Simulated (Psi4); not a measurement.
# Single-point calculation, with input and output: BH$_{3}$O$_{2}$

The run: single-point calculation of BH$_{3}$O$_{2}$, SMILES OBO. Method and program: r2SCAN/6-31G, RKS (Psi4 1.11).

The geometry comes from this level: PBE0-D4/def2-TZVP.

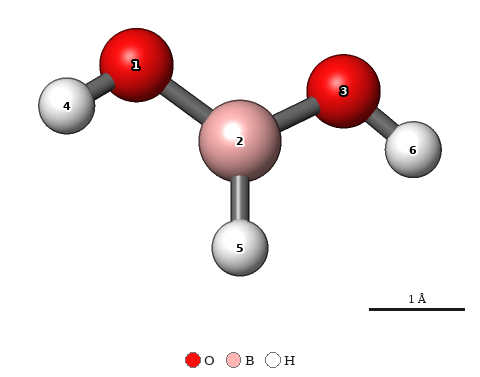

The structure (ball-and-stick view, seen at a tilt; atoms are numbered from 1 in the order of the input). Bond lengths as drawn: B–H 1.20 Å, B–O 1.36 Å and H–O 0.96 Å.

## Input file (bh3o2.in)
```
memory 1.6 GB

molecule mol {
  O
  B 1 1.35636
  O 2 1.356391 1 116.76545
  H 1 0.957896 2 112.67634 3 179.9955
  H 2 1.204481 1 121.61971 4 0.00163
  H 3 0.957889 2 112.67528 5 -0.00788
  symmetry c1
}


E, wfn = energy('r2scan/6-31G', return_wfn=True)
print_variables()
```

Machine: 1 thread of AMD EPYC (Zen 5), 32 GiB of memory available, shared host.

Launched with:
```bash
psi4 bh3o2.in bh3o2.out -n 1
```

## Output
```
Psi4 1.11 release

   => Loading Basis Set <=

    Name: 6-31G
    Role: ORBITAL
    Keyword: BASIS

         ---------------------------------------------------------
                                   SCF
                              RKS Reference
                        1 Threads,   1525 MiB Core
         ---------------------------------------------------------

  ==> Geometry <==

    Molecular point group: c1
    Full point group: C1

    Geometry (in Angstrom), charge = 0, multiplicity = 1:

       Center              X                  Y                   Z               Mass
    ------------   -----------------  -----------------  -----------------  -----------------
         O            0.000003331896     0.404107581884    -1.107595728267    15.994914619570
         B            0.000003331896     0.404107581884     0.248764271733    11.009305360000
         O            0.000003331896    -0.806956350177     0.859600335944    15.994914619570
         H           -0.000066085372     1.287955697872    -1.476888633508     1.007825032230
         H           -0.000106403372     1.429779312819     0.880248212686     1.007825032230
         H            0.000030332461    -0.738633656387     1.815049625601     1.007825032230

  Running in c1 symmetry.

  Rotational constants: A =      2.30304  B =      0.33575  C =      0.29303 [cm^-1]
  Rotational constants: A =  69043.32890  B =  10065.47634  C =   8784.78687 [MHz]
  Nuclear repulsion =   66.705239613082028

  Charge       = 0
  Multiplicity = 1
  Electrons    = 24
  Nalpha       = 12
  Nbeta        = 12

  ==> Algorithm <==

  SCF Algorithm Type is DF.
  DIIS enabled.
  MOM disabled.
  Fractional occupation disabled.
  Guess Type is SAD.
  Energy threshold   = 1.00e-06
  Density threshold  = 1.00e-06
  Integral threshold = 1.00e-12

  ==> Primary Basis <==

  Basis Set: 6-31G
    Blend: 6-31G
    Number of shells: 21
    Number of basis functions: 33
    Number of Cartesian functions: 33
    Spherical Harmonics?: false
    Max angular momentum: 1

  ==> DFT Potential <==

   => LibXC <=

    Version 7.1.2

   => Composite Functional: R2SCAN <=

    r2SCAN Meta-GGA XC Functional  (0.1021/acs.jpclett.0c02405)

    Deriv               =              1
    GGA                 =           TRUE
    Meta                =           TRUE

    Exchange Hybrid     =          FALSE
    MP2 Hybrid          =          FALSE

   => Exchange Functionals <=

    1.0000   XC_MGGA_X_R2SCAN

   => Correlation Functionals <=

    1.0000   XC_MGGA_C_R2SCAN

   => LibXC Density Thresholds  <==

    XC_MGGA_C_R2SCAN:  1.00E-15
    XC_MGGA_X_R2SCAN:  1.00E-11

   => Molecular Quadrature <=

    Radial Scheme          =       TREUTLER
    Pruning Scheme         =           NONE
    Nuclear Scheme         =       TREUTLER

    Blocking Scheme        =         OCTREE
    BS radius alpha        =              1
    Pruning alpha          =              1
    Radial Points          =             75
    Spherical Points       =            302
    Total Points           =         129856
    Total Blocks           =           1051
    Max Points             =            255
    Max Functions          =             33
    Weights Tolerance      =       1.00E-15

   => Loading Basis Set <=

    Name: (6-31G AUX)
    Role: JKFIT
    Keyword: DF_BASIS_SCF

  ==> Integral Setup <==

  DFHelper Memory: AOs need 0.004 GiB; user supplied 0.840 GiB.
  SCF_SUBTYPE=INCORE selected. In-core MEM_DF algorithm will be used.
  Using in-core AOs.

  ==> MemDFJK: Density-Fitted J/K Matrices <==

    J tasked:                   Yes
    K tasked:                    No
    wK tasked:                   No
    Memory [MiB]:               859
    Algorithm:                 Core
    Schwarz Cutoff:           1E-12
    Mask sparsity (%):       0.1837
    Fitting Condition:        1E-10

   => Auxiliary Basis Set <=

  Basis Set: (6-31G AUX)
    Blend: CC-PVDZ-JKFIT
    Number of shells: 99
    Number of basis functions: 318
    Number of Cartesian functions: 318
    Spherical Harmonics?: false
    Max angular momentum: 3

  Cached 100.0% of DFT collocation blocks in 0.278 [GiB].

  Minimum eigenvalue in the overlap matrix is 2.4691367960E-02.
  Reciprocal condition number of the overlap matrix is 6.0580768116E-03.
    Using symmetric orthogonalization.

  ==> Pre-Iterations <==

  SCF Guess: Superposition of Atomic Densities via on-the-fly atomic UHF (no occupation information).

   -------------------------
    Irrep   Nso     Nmo
   -------------------------
     A         33      33
   -------------------------
    Total      33      33
   -------------------------

  ==> Iterations <==

                           Total Energy        Delta E     RMS |[F,P]|

   @DF-RKS iter SAD:  -176.59694319715169   -1.76597e+02   0.00000e+00
   @DF-RKS iter   1:  -176.78067994279485   -1.83737e-01   2.45124e-02 ADIIS/DIIS
   @DF-RKS iter   2:  -176.28218783303979    4.98492e-01   4.13980e-02 ADIIS/DIIS
   @DF-RKS iter   3:  -177.02843992649701   -7.46252e-01   2.87171e-03 ADIIS/DIIS
   @DF-RKS iter   4:  -177.03237337989009   -3.93345e-03   5.49926e-04 ADIIS/DIIS
   @DF-RKS iter   5:  -177.03258621619023   -2.12836e-04   1.00462e-04 ADIIS/DIIS
   @DF-RKS iter   6:  -177.03259175026739   -5.53408e-06   1.35630e-05 DIIS
   @DF-RKS iter   7:  -177.03259182583520   -7.55678e-08   1.74428e-06 DIIS
   @DF-RKS iter   8:  -177.03259182634400   -5.08805e-10   1.45190e-06 DIIS
   @DF-RKS iter   9:  -177.03259182724719   -9.03185e-10   3.25189e-08 DIIS
  Energy and wave function converged.

  ==> Post-Iterations <==

   Electrons on quadrature grid:
      Ntotal   =   23.9999824284 ; deviation = -1.757e-05

    Orbital Energies [Eh]
    ---------------------

    Doubly Occupied:

       1A    -18.981162     2A    -18.981148     3A     -6.678118
       4A     -1.014815     5A     -0.990471     6A     -0.562017
       7A     -0.464969     8A     -0.433478     9A     -0.351535
      10A     -0.339196    11A     -0.281309    12A     -0.277958

    Virtual:

      13A      0.024080    14A      0.071432    15A      0.093911
      16A      0.161118    17A      0.242443    18A      0.324846
      19A      0.437857    20A      0.480092    21A      0.600714
      22A      0.616725    23A      0.843980    24A      0.863847
      25A      0.913495    26A      0.955050    27A      0.983013
      28A      1.025592    29A      1.038818    30A      1.234746
      31A      1.362282    32A      1.661807    33A      1.666037

    Final Occupation by Irrep:
              A
    DOCC [    12 ]
    NA   [    12 ]
    NB   [    12 ]

  @DF-RKS Final Energy:  -177.03259182724719

   => Energetics <=

    Nuclear Repulsion Energy =             66.7052396130820284
    One-Electron Energy =                -374.2541634343493797
    Two-Electron Energy =                 152.8546639972998378
    DFT Exchange-Correlation Energy =     -22.3383320032796675
    Empirical Dispersion Energy =           0.0000000000000000
    VV10 Nonlocal Energy =                  0.0000000000000000
    Total Energy =                       -177.0325918272471881

Computation Completed

Properties will be evaluated at   0.000000,   0.000000,   0.000000 [a0]

Properties computed using the SCF density matrix

 Multipole Moments:

 ------------------------------------------------------------------------------------
     Multipole            Electronic (a.u.)      Nuclear  (a.u.)        Total (a.u.)
 ------------------------------------------------------------------------------------

 L = 1.  Multiply by 2.5417464519 to convert [e a0] to [Debye]
 Dipole X            :          0.0001280           -0.0001364           -0.0000084
 Dipole Y            :         -0.4897320            1.4680321            0.9783001
 Dipole Z            :         -0.3016287            0.9037944            0.6021658
 Magnitude           :                                                    1.1487709

 ------------------------------------------------------------------------------------

	total time  =          4 seconds =       0.07 minutes

  Variable Map:
  ----------------------------------------------------------------------------
  "CURRENT ENERGY"              =>    -177.032591827247
  "CURRENT REFERENCE ENERGY"    =>    -177.032591827247
  "DD SOLVATION ENERGY"         =>       0.000000000000
  "DFT FUNCTIONAL TOTAL ENERGY" =>    -177.032591827247
  "DFT TOTAL ENERGY"            =>    -177.032591827247
  "DFT VV10 ENERGY"             =>       0.000000000000
  "DFT XC ENERGY"               =>     -22.338332003280
  "GRID ELECTRONS ALPHA"        =>      11.999991214214
  "GRID ELECTRONS BETA"         =>      11.999991214214
  "GRID ELECTRONS TOTAL"        =>      23.999982428427
  "NUCLEAR REPULSION ENERGY"    =>      66.705239613082
  "ONE-ELECTRON ENERGY"         =>    -374.254163434349
  "PCM POLARIZATION ENERGY"     =>       0.000000000000
  "PE ENERGY"                   =>       0.000000000000
  "SCF ITERATION ENERGY"        =>    -177.032591827247
  "SCF ITERATIONS"              =>       9.000000000000
  "SCF TOTAL ENERGY"            =>    -177.032591827247
  "TWO-ELECTRON ENERGY"         =>     152.854663997300
  "XC GRID RADIAL POINTS"       =>      75.000000000000
  "XC GRID SPHERICAL POINTS"    =>     302.000000000000
  "XC GRID TOTAL POINTS"        =>  129856.000000000000

  Array Variable Map:
  ----------------------------------------------------------------------------
  "CURRENT DIPOLE"              =>      -0.000008407942 ... 0.602165793068 1 by 3
  "SCF DIPOLE"                  =>      -0.000008407942 ... 0.602165793068 1 by 3
  "SCF TOTAL ENERGIES"          =>    -176.596943197152 ... -177.032591827247 1 by 10

    Psi4 run time: 0:00:03.18
```

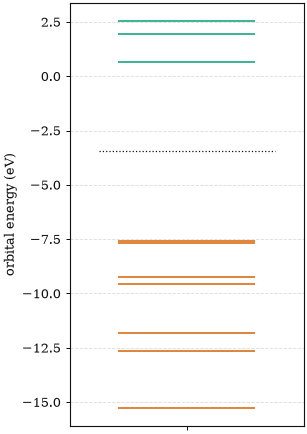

Orbital energies near the frontier; the dotted line parts filled from empty levels, and levels within 0.02 eV of each other stand side by side. Highest filled −7.56 eV, lowest empty 0.66 eV, 8.22 eV apart.

## Results in brief

| quantity | value |
| --- | --- |
| outcome | converged |
| total energy | −177.032592 hartree |
| basis functions | 33 |
| HOMO | −7.56 eV |
| LUMO | 0.66 eV |
| dipole moment | 2.92 D |
| wall time | 4.2 s |
| peak memory | 0.49 GiB |
